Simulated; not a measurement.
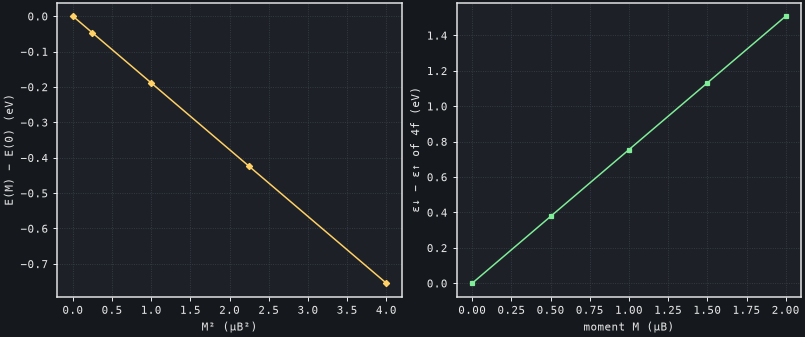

For Er⁺ in [Xe] 4f12 6s1, the spin moment of the 4f shell is fixed at a series of values. All numbers are computed, not measured: scalar-relativistic Kohn-Sham, PBE, spin-polarised, spherical densities, finite nucleus (the in-house radial solver). The plot shows the energy and the exchange splitting.

### What is the spin-polarisation energy, and which exchange integral follows?

The energy falls with the moment, to −0.755 eV at M = 2 μB, the largest moment run, in line with Hund's first rule (at fractional spins the functional's fractional-spin error adds to the fall). A fit E = −I M²/4 gives an exchange integral I of about 0.75 eV, and the exchange splitting grows nearly in proportion to M, to 1.51 eV (0.75 eV per μB).

Run times: 5 timed runs behind this took 0.3 s of wall time each, on one thread (processor not recorded).
